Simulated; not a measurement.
```yaml
crystal:
  periodic: [false, false, false]
  atoms:
    - {symbol: C, position_ang: [0.352647, 1.071593, 0.178455]}
    - {symbol: O, position_ang: [0.235441, -0.080788, -0.638582]}
    - {symbol: B, position_ang: [-0.362767, -1.188996, -0.208563]}
    - {symbol: Br, position_ang: [-0.450995, -2.507718, -1.260185]}
    - {symbol: H, position_ang: [-0.149417, 1.902467, -0.319030]}
    - {symbol: H, position_ang: [-0.369617, 0.856624, 0.969738]}
    - {symbol: H, position_ang: [1.410912, 1.311091, 0.290415]}
    - {symbol: H, position_ang: [-0.838482, -1.294498, 0.882232]}
basis:
  gaussian: {orbitals: def2-TZVPP}
hamiltonian: {xc: pbe0, dispersion: d4}
```

Geometry: moved along internal coordinates away from the minimum.

Describe the molecule in this file.

The molecule is CH₄BBrO. Its SMILES string is `COBBr`. It has no ring. Among its groups: B–H bond. Coordination, clear cases only: 1 O bent; 1 B trigonal planar.

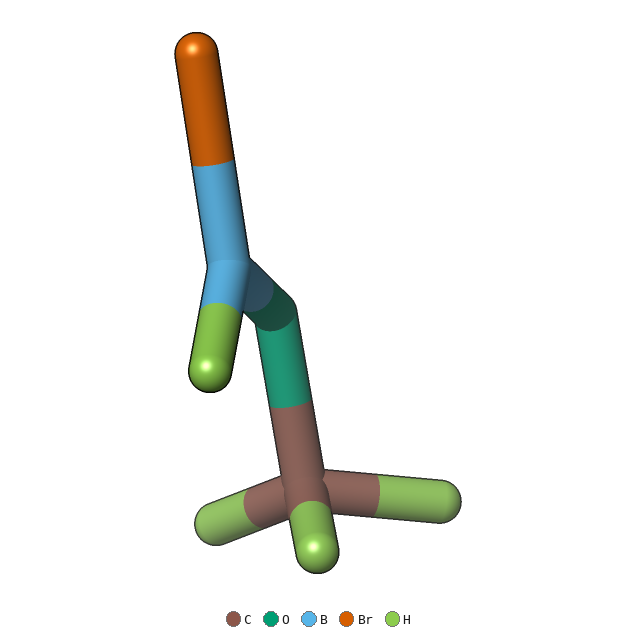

Figure made from data computed with an electronic-structure code.

Time and hardware: the PBE0-D4/def2-TZVPP run behind this (8 atoms in its input) took 2.4 s of wall time on 4 threads (processor not recorded). The program was a development build.
